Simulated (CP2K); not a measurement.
**C4H6F8O3Ru (SMILES [OH2]->[Ru]12(<-[OH2])(<-[OH2])(<-[C](F)(F)=[C]->1(F)F)<-[C](F)(F)=[C]->2(F)F) at OPBE-D3(BJ)/TZVP-MOLOPT-SCAN-GTH (core potential, electric field (0, 0, -0.01) a.u., ngrids 5)**

Aim: the energy difference between two shapes of C4H6F8O3Ru at OPBE-D3(BJ)/TZVP-MOLOPT-SCAN-GTH (core potential, electric field (0, 0, -0.01) a.u., ngrids 5), from 2 runs. 

The results are computed with CP2K 2026.2.

1 further run of the same task is left out (it didn't finish).

### Step 1. The system as given

The species is C4H6F8O3Ru (22 atoms), meant as a singlet with charge 0. SMILES: `[OH2]->[Ru]12(<-[OH2])(<-[OH2])(<-[C](F)(F)=[C]->1(F)F)<-[C](F)(F)=[C]->2(F)F`. Geometry: a GFN2-xTB relaxation, a rough one for these elements and not checked as a minimum. This is one conformer, not always the lowest.

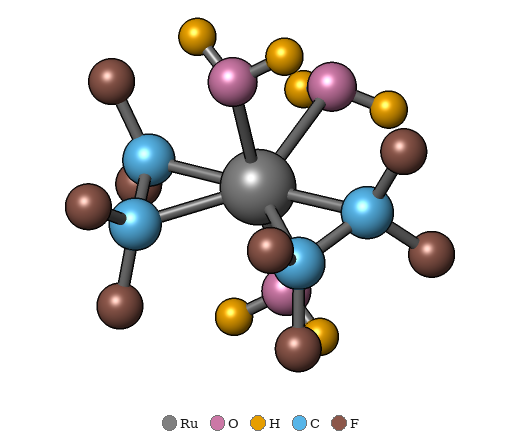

The structure, seen from a chosen angle (ruthenium grey, oxygen pink, hydrogen amber, carbon blue, fluorine brown).

### Step 2. Energy and forces at OPBE-D3(BJ)/TZVP-MOLOPT-SCAN-GTH (core potential, electric field (0, 0, -0.01) a.u., ngrids 5)

Contents of molecule.inp:

```
&GLOBAL
  PROJECT_NAME molecule
  RUN_TYPE ENERGY_FORCE
  PRINT_LEVEL MEDIUM
&END GLOBAL

&FORCE_EVAL
  METHOD QS
  &DFT
    BASIS_SET_FILE_NAME BASIS_MOLOPT_UZH
    POTENTIAL_FILE_NAME POTENTIAL_UZH
    &QS
      METHOD GPW
      EPS_DEFAULT 1.0E-10
    &END QS
    &MGRID
      CUTOFF 350
      REL_CUTOFF 50
      NGRIDS 5
    &END MGRID
    &POISSON
      PERIODIC NONE
      POISSON_SOLVER WAVELET
    &END POISSON
    &SCF
      SCF_GUESS ATOMIC
      EPS_SCF 1.0E-06
      MAX_SCF 40
      &OT
        MINIMIZER DIIS
        PRECONDITIONER FULL_SINGLE_INVERSE
      &END OT
      &OUTER_SCF
        EPS_SCF 1.0E-06
        MAX_SCF 5
      &END OUTER_SCF
    &END SCF
    &XC
      &XC_FUNCTIONAL
        &GGA_X_OPTX
        &END GGA_X_OPTX
        &GGA_C_PBE
        &END GGA_C_PBE
      &END XC_FUNCTIONAL
      &VDW_POTENTIAL
        POTENTIAL_TYPE PAIR_POTENTIAL
        &PAIR_POTENTIAL
          TYPE DFTD3(BJ)
          PARAMETER_FILE_NAME dftd3.dat
          REFERENCE_FUNCTIONAL OPBE
          R_CUTOFF 15
        &END PAIR_POTENTIAL
      &END VDW_POTENTIAL
    &END XC
    &EXTERNAL_POTENTIAL
      FUNCTION A*(Z-B)
      PARAMETERS A B
      VALUES 0.01 6.25
      UNITS hartree*bohr^-1 angstrom
    &END EXTERNAL_POTENTIAL
    &PRINT
      &MOMENTS
        PERIODIC F
        REFERENCE COM
        MAX_MOMENT 1
      &END MOMENTS
      &MO_CUBES
        NLUMO 5
        NHOMO -1
        WRITE_CUBE F
      &END MO_CUBES
      &HIRSHFELD OFF
      &END HIRSHFELD
    &END PRINT
  &END DFT
  &SUBSYS
    &CELL
      ABC 12.5 12.5 12.5
      PERIODIC NONE
    &END CELL
    &COORD
      Ru     6.263125     6.253125     6.370615
      O      6.469935     4.220975     5.404305
      H      5.748025     3.630375     5.668195
      H      7.296015     3.787795     5.667555
      O      6.058695     8.277495     7.246775
      H      5.222595     8.708375     7.019065
      H      6.785765     8.869625     7.007435
      O      6.183575     7.239055     4.182925
      H      5.448965     6.811935     3.728205
      H      6.994355     6.964485     3.740055
      C      7.792365     5.836735     7.595025
      F      8.055895     4.511545     7.766465
      F      7.889405     6.474645     8.771795
      C      8.240975     6.459465     6.381465
      F      9.000545     5.707705     5.520535
      F      8.790905     7.709845     6.460165
      C      4.827885     5.544905     7.574395
      F      4.592625     6.150415     8.749015
      F      4.824395     4.193665     7.744105
      C      4.282885     6.070725     6.354305
      F      3.499455     7.190465     6.425865
      F      3.694605     5.187705     5.484315
    &END COORD
    &KIND Ru
      BASIS_SET TZVP-MOLOPT-SCAN-GTH-q16
      POTENTIAL GTH-PBE-q16
    &END KIND
    &KIND O
      BASIS_SET TZVP-MOLOPT-SCAN-GTH-q6
      POTENTIAL GTH-PBE-q6
    &END KIND
    &KIND H
      BASIS_SET TZVP-MOLOPT-SCAN-GTH-q1
      POTENTIAL GTH-PBE-q1
    &END KIND
    &KIND C
      BASIS_SET TZVP-MOLOPT-SCAN-GTH-q4
      POTENTIAL GTH-PBE-q4
    &END KIND
    &KIND F
      BASIS_SET TZVP-MOLOPT-SCAN-GTH-q7
      POTENTIAL GTH-PBE-q7
    &END KIND
  &END SUBSYS
  &PRINT
    &FORCES ON
    &END FORCES
  &END PRINT
&END FORCE_EVAL
```

Command:

```bash
$ OMP_NUM_THREADS=4 cp2k.psmp -i molecule.inp -o molecule.out
```

Output:

```text
CP2K| version string:                                       CP2K version 2026.2
 CP2K| Input file name                                              molecule.inp

 GLOBAL| Basis set file name                                    BASIS_MOLOPT_UZH
 GLOBAL| Potential file name                                       POTENTIAL_UZH
 GLOBAL| Coordinate file name                                      __STD_INPUT__
 GLOBAL| Method name                                                        CP2K
 GLOBAL| Project name                                                   molecule
 GLOBAL| Run type                                                   ENERGY_FORCE
 GLOBAL| FFT library                                                       FFTW3
 GLOBAL| Diagonalization library                                       ScaLAPACK
 GLOBAL| Global print level                                               MEDIUM
 GLOBAL| Total number of message passing processes                             1
 GLOBAL| Number of threads for this process                                    4
 GLOBAL| CPU model name                          Intel(R) Xeon(R) Platinum 8488C

 CELL| Volume [angstrom^3]:                                          1953.125000
 CELL| Vector a [angstrom]:      12.500     0.000     0.000   |a| =    12.500000
 CELL| Vector b [angstrom]:       0.000    12.500     0.000   |b| =    12.500000
 CELL| Vector c [angstrom]:       0.000     0.000    12.500   |c| =    12.500000
 CELL| Angle (b,c), alpha [degree]:                                    90.000000
 CELL| Angle (a,c), beta  [degree]:                                    90.000000
 CELL| Angle (a,b), gamma [degree]:                                    90.000000
 CELL| Numerically orthorhombic:                                             YES
 CELL| Periodicity                                                          NONE

 GENERATE|  Preliminary Number of Bonds generated:                             0
 GENERATE|  Achieved consistency in connectivity generation.

 DFT| Spin restricted Kohn-Sham (RKS) calculation                            RKS
 DFT| Multiplicity                                                             1
 DFT| Number of spin states                                                    1
 DFT| Charge                                                                   0
 DFT| Self-interaction correction (SIC)                                       NO
 DFT| Cutoffs: density                                              1.000000E-10
 DFT|          gradient                                             1.000000E-10
 DFT|          tau                                                  1.000000E-10
 DFT|          cutoff_smoothing_range                               0.000000E+00
 DFT| XC density smoothing                                                  NONE
 DFT| XC derivatives                                                          PW

 FUNCTIONAL| GGA_X_OPTX:
 FUNCTIONAL| {scale=1.000, spin-unpolarized}
 FUNCTIONAL| GGA_C_PBE:
 FUNCTIONAL| {scale=1.000, spin-unpolarized}

 vdW POTENTIAL|                                                   Pair Potential
 vdW POTENTIAL|          DFT-D3 (Version 3.1)
 vdW POTENTIAL|          Potential Form: S. Grimme et al, JCP 132: 154104 (2010)
 vdW POTENTIAL|          BJ Damping: S. Grimme et al, JCC 32: 1456 (2011)
 vdW POTENTIAL|          Cutoff Radius [Bohr]:                             28.35
 vdW POTENTIAL|          s6 Scaling Factor:                               1.0000
 vdW POTENTIAL|          a1 Damping Factor:                               0.5512
 vdW POTENTIAL|          s8 Scaling Factor:                               3.3816
 vdW POTENTIAL|          a2 Damping Factor:                               2.9444
 vdW POTENTIAL|          Cutoff for CN calculation:                   0.1000E-05

 QS| Method:                                                                 GPW
 QS| Density plane wave grid type                        NON-SPHERICAL FULLSPACE
 QS| Number of grid levels:                                                    5
 QS| Density cutoff [a.u.]:                                                175.0
 QS| Multi grid cutoff [a.u.]: 1) grid level                               175.0
 QS|                           2) grid level                                58.3
 QS|                           3) grid level                                19.4
 QS|                           4) grid level                                 6.5
 QS|                           5) grid level                                 2.2
 QS| Grid level progression factor:                                          3.0
 QS| Relative density cutoff [a.u.]:                                        25.0
 QS| Interaction thresholds: eps_pgf_orb:                                1.0E-05
 QS|                         eps_filter_matrix:                          0.0E+00
 QS|                         eps_core_charge:                            1.0E-12
 QS|                         eps_rho_gspace:                             1.0E-10
 QS|                         eps_rho_rspace:                             1.0E-10
 QS|                         eps_gvg_rspace:                             1.0E-05
 QS|                         eps_ppl:                                    1.0E-02
 QS|                         eps_ppnl:                                   1.0E-07

 ATOMIC KIND INFORMATION

  1. Atomic kind: Ru                                    Number of atoms:       1

     Orbital Basis Set                                  TZVP-MOLOPT-SCAN-GTH-q16

[... 184 lines left out ...]
  Step     Update method      Time    Convergence         Total energy    Change
[... 16 lines left out ...]
  Core Hamiltonian energy:                                    241.32518173170362
  Hartree energy:                                             336.45080144916693
  Exchange-correlation energy:                                -68.58460762604196
  Dispersion energy:                                           -0.10653033705068
[... 1 line left out ...]
  Total energy:                                              -363.68264228139736
[... 1 line left out ...]
  outer SCF iter =    1 RMS gradient =   0.69E-03 energy =       -363.6826422814

  ----------------------------------- OT ---------------------------------------
  Minimizer      : DIIS                : direct inversion
                                         in the iterative subspace
                                         using   7 DIIS vectors
                                         safer DIIS on
  Preconditioner : FULL_SINGLE_INVERSE : inversion of
                                         H + eS - 2*(Sc)(c^T*H*c+const)(Sc)^T
  Precond_solver : DEFAULT
  stepsize       :    0.08000000                  energy_gap     :    0.08000000
  eps_taylor     :   0.10000E-15                  max_taylor     :             4
  ----------------------------------- OT ---------------------------------------

  Step     Update method      Time    Convergence         Total energy    Change
  ------------------------------------------------------------------------------
     1 OT DIIS     0.80E-01    6.4     0.00269320      -363.6849637990 -2.32E-03
     2 OT DIIS     0.80E-01    3.3     0.00266886      -363.6911518699 -6.19E-03
     3 OT DIIS     0.80E-01    3.3     0.00356446      -363.6918704692 -7.19E-04
[... 29 lines of this table left out ...]
    33 OT DIIS     0.80E-01    2.7     0.00000082      -363.6968806290 -1.54E-10

  *** SCF run converged in    33 steps ***

  Electronic density on regular grids:       -111.9999998651        0.0000001349
  Core density on regular grids:              111.9999999965       -0.0000000035
  Total charge density on r-space grids:        0.0000001315
  Total charge density g-space grids:           0.0000001315

  Overlap energy of the core charge distribution:               0.00000033341176
  Self energy of the core charge distribution:               -872.73741650709110
  Core Hamiltonian energy:                                    241.30036890624319
  Hartree energy:                                             336.45984692050155
  Exchange-correlation energy:                                -68.58430722462495
  Dispersion energy:                                           -0.10653033705068

  Total energy:                                              -363.69688062895926

  outer SCF iter =    2 RMS gradient =   0.82E-06 energy =       -363.6968806290
  outer SCF loop converged in   2 iterations or   73 steps

 !-----------------------------------------------------------------------------!
                     Mulliken Population Analysis

 #  Atom  Element  Kind  Atomic population                           Net charge
       1     Ru       1         15.246782                              0.753218
       2     O        2          6.323428                             -0.323428
       3     H        3          0.762345                              0.237655
[... 18 lines of this table left out ...]
      22     F        5          7.248496                             -0.248496
 # Total charge                            112.000000                 -0.000000

 !-----------------------------------------------------------------------------!

 ELECTRIC/MAGNETIC MOMENTS
  Reference Point [Bohr]             11.85897842     11.54328673     12.57293694
  Charges
    Electronic=   -112.00000000    Core=   112.00000000    Total=    -0.00000000
  Dipoles are based on the traditional operator.
  Dipole moment [Debye]
    X= -0.8004890E-01 Y=  0.1147442E+01 Z= -0.7331103E+01  Total=      7.4207882

  Eigenvalues of the occupied subspace spin            1
 ---------------------------------------------
      -2.82519810     -1.74111081     -1.72485568     -1.72160104
      -1.17990802     -1.17865644     -1.15270775     -1.15224337
      -1.12588050     -1.12512297     -1.10164470     -1.10131937
[... 10 lines of this table left out ...]
      -0.22802524     -0.22077517     -0.18460731     -0.18201663
 Fermi Energy [eV] :   -4.952924

  Using OT eigensolver for additional unoccupied orbitals spin            1
  Lowest Eigenvalues of the unoccupied subspace spin            1
 -----------------------------------------------------
 OT| Eigensolver reached convergence in 91 iterations
      -0.09147051     -0.04211165     -0.01585861      0.02586293
       0.02651359

 HOMO - LUMO gap [eV] :    2.463885

 ENERGY| Total FORCE_EVAL ( QS ) energy [hartree]           -363.696880629059137

 FORCES| Atomic forces [hartree/bohr]
 FORCES|   Atom     x               y               z               |f|
 FORCES|      1 -3.50249973E-04  4.14766622E-03 -1.51815941E-02   1.57418744E-02
 FORCES|      2 -1.05382676E-03  6.62929101E-03  6.59131958E-03   9.40763222E-03
 FORCES|      3  4.99572041E-03  6.06455739E-03 -1.37230961E-04   7.85842930E-03
[... 19 lines of this table left out ...]
 FORCES| Sum    -2.79763252E-02 -2.27437605E-02  1.79116111E-02
 FORCES| Total atomic force                                       4.02589025E-02

 MEMORY| Estimated peak process memory [MiB]                                1225

 -------------------------------------------------------------------------------
 ----                             MULTIGRID INFO                            ----
 -------------------------------------------------------------------------------
 count for grid        1:         126944          cutoff [a.u.]          175.00
 count for grid        2:          51140          cutoff [a.u.]           58.33
 count for grid        3:          26210          cutoff [a.u.]           19.44
 count for grid        4:           5024          cutoff [a.u.]            6.48
 count for grid        5:             55          cutoff [a.u.]            2.16
 total gridlevel count  :         209373

 -------------------------------------------------------------------------------
 -                                                                             -
 -                                T I M I N G                                  -
 -                                                                             -
 -------------------------------------------------------------------------------
 SUBROUTINE                       CALLS  ASD         SELF TIME        TOTAL TIME
                                MAXIMUM       AVERAGE  MAXIMUM  AVERAGE  MAXIMUM
 CP2K                                 1  1.0    0.169    0.169  227.192  227.192
 qs_forces                            1  2.0    0.000    0.000  225.711  225.711
 qs_energies                          1  3.0    0.000    0.000  223.265  223.265
 scf_env_do_scf                       1  4.0    0.000    0.000  221.244  221.244
 scf_env_do_scf_inner_loop           73  5.0    0.010    0.010  214.158  214.158
 rebuild_ks_matrix                   74  7.0    0.000    0.000  195.662  195.662
 qs_ks_build_kohn_sham_matrix        74  8.0    0.021    0.021  195.662  195.662
 qs_ks_update_qs_env                 75  6.0    0.001    0.001  193.288  193.288
 fft_wrap_pw1pw2                   1555 11.1    0.050    0.050  123.852  123.852
 fft_wrap_pw1pw2_180                963 12.4   25.140   25.140  122.036  122.036
 qs_vxc_create                       74  9.0    0.003    0.003   92.745   92.745
 xc_vxc_pw_create                    74 10.0    1.377    1.377   92.742   92.742
 pw_poisson_solve                    74  9.0    8.751    8.751   76.818   76.818
 xc_pw_derive                       444 12.0    0.011    0.011   62.107   62.107
 fft3d_s                           1556 13.1   60.362   60.362   60.373   60.373
 -------------------------------------------------------------------------------

 -------------------------------------------------------------------------------
```

It took 3.8 min on 4 threads of Intel Xeon Platinum 8488C (Sapphire Rapids), shared host; peak memory 1.3 GiB.

[end of part 1 of 2]
